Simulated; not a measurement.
```
Ti C
1.0
     4.72980    0.00000    0.00000
     0.00000    4.26102    0.00000
     0.00000    0.00000   11.18140
Ti C
4 12
Direct
  0.75000 0.00000 0.91149
  0.75000 0.50000 0.08852
  0.25000 0.00000 0.08851
  0.25000 0.50000 0.91148
  0.00000 0.16545 0.50000
  0.75000 0.33455 0.49981
  0.50000 0.16545 0.50000
  0.25000 0.33455 0.50019
  0.00000 0.83455 0.50000
  0.75000 0.66545 0.49981
  0.25000 0.66545 0.50019
  0.50000 0.83455 0.50000
  0.75000 0.50000 0.90706
  0.75000 0.00000 0.09294
  0.25000 0.50000 0.09294
  0.25000 0.00000 0.90706
```

Space group Pmma; a generated structure, not necessarily the stable one; changed on purpose from its base cell (volume × 1.06, shape and atoms relaxed); computed without spin polarisation.

Theory: DFT PBE, scalar-relativistic, plane waves, PAW.

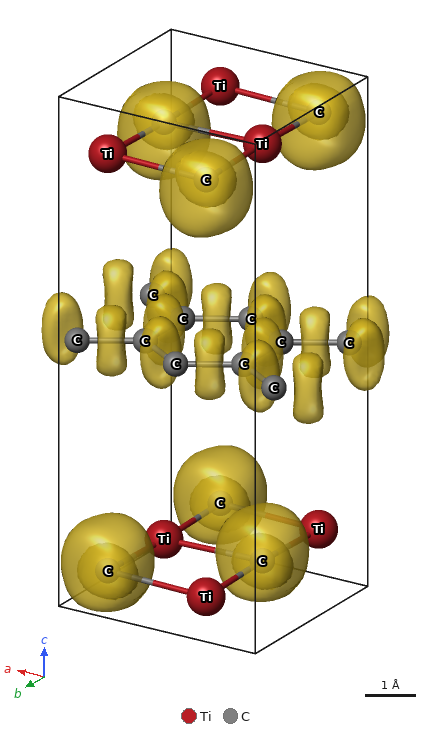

TiC3. Isosurface of the ELF at 0.75 (yellow), seen at an oblique angle. Only the valence region is drawn (cores and ρ < 0.01 e/Å³ removed). Sticks mark near contacts.

**Describe the localisation domains.**

The ELF exceeds this value in twelve regions between bonded C–C atoms (shared pairs) and four regions wrapped around C (the valence shell of each), counted in one cell of 16 atoms. Regions shared between cells count once.

Values along some short contacts:
C–C (1.38 Å): the ELF peaks at about 0.95 between the atoms, as expected for a covalent bond. Ti–C (2.03 Å): the ELF peaks at about 0.80 in the valence shell of C, 0.7 Å from its nucleus, and is about 0.35 at the midpoint.

The PBE fixed-volume relaxation behind this (16 atoms in its input) took 3 min of wall time on one thread of AMD EPYC 9R45 (Zen 5), with a peak memory of 1.1 GiB. Launch command: `dft run input.yaml --threads 1 --pin off --max-ram 2560MiB --backend cpu --events-out ev --progress --plain --runs-dir out`. The host was shared, so the time is rough. The program was a development build.
